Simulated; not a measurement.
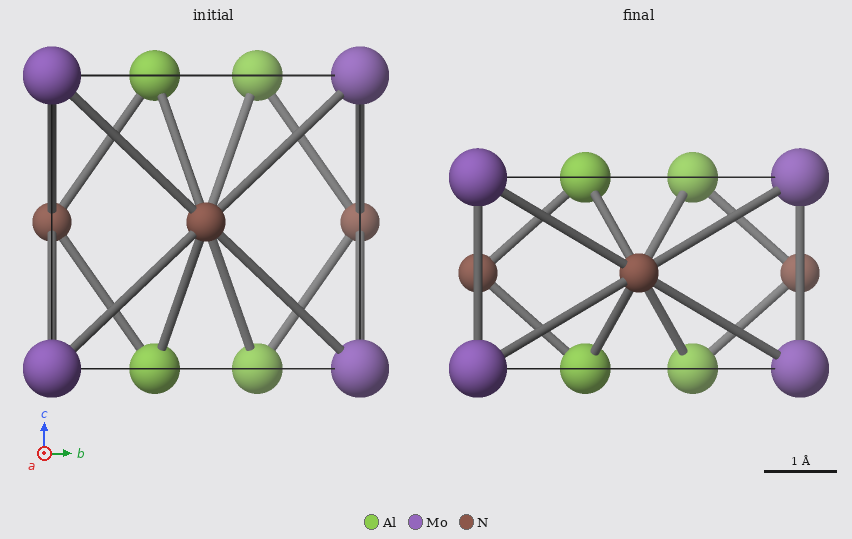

The structure of crystalline Al2MoN3 (a generated structure, set up in P6/mmm) (coarse preliminary run) before (left) and after (right) a relaxation, at one scale.

A ball-and-stick model of the cell of the calculation, seen along the a axis.

Computed with DFT PBE, scalar-relativistic, plane waves, PAW.

Input
```yaml
crystal:
  lattice:
    - [4.9659085, 0.0, 0.0]
    - [-2.48295425, 4.30060291, 0.0]
    - [0.0, 0.0, 4.0918541]
  atoms:
    - { symbol: Al, position: [0.33333333, 0.66666667, 0.0] }
    - { symbol: Al, position: [0.66666667, 0.33333333, 0.0] }
    - { symbol: Mo, position: [0.0, 0.0, 0.0], spin: 1.0 }
    - { symbol: "N", position: [0.5, 0.0, 0.5] }
    - { symbol: "N", position: [0.0, 0.5, 0.5] }
    - { symbol: "N", position: [0.5, 0.5, 0.5] }
basis:
  ecutwfc: 420
kpoints:
  mp_grid: { grid: [6, 6, 4] }
hamiltonian:
  xc: pbe
scf:
  occupations: { method: gaussian, width: 0.1 }
  lower_state_search: "off"
output:
  forces: true
  stress: true
  eigenvalues: true
  populations: true
magnetization:
  spin_polarized: true
relax:
  adjacent_minimum: "off"
  f_tol: 0.04
  max_steps: 70
  cell: { stress_tol: 0.4 }
```

Launched with:
```bash
dft run input.yaml --threads 1 --pin off --max-ram 2560MiB --backend cpu --events-out ev --progress --plain --runs-dir out
```

**Describe what moved and what it gained.**

No atom moves by more than 0.005 Å relative to the cell. The drawn cell changes as follows: a = b 4.966 → 5.192 Å (+4.6 %), c 4.092 → 2.670 Å (−34.7 %); the volume changes by −28.7 %. Near-neighbour distances that change, for instance: Mo3–Mo3 4.092 → 2.670 Å, Al1–N4 2.498 → 2.007 Å, Mo3–N4 3.217 → 2.919 Å. The space group stays P6/mmm (No. 191). After 9 accepted moves (10 points after the start) the energy has fallen by 1445 meV per atom. All forces vanish by symmetry, so only the cell relaxes. Pressure: −24.13 GPa at the start and −0.12 GPa at the end. The SCF was repeated once at an unchanged geometry on a basis and grid sized afresh for the cell, which shifted the energy by 0.2 meV per atom at most. The run may lie on a higher electronic state than the lowest, so the end point isn't shown to be the ground-state structure. Cost: 88 s on 1 thread of Intel(R) Xeon(R) Processor @ 2.70GHz, with other jobs on the host, peak memory 0.44 GiB.

Limits of the set-up: the k-point mesh may be coarse for a cell with partly filled bands.
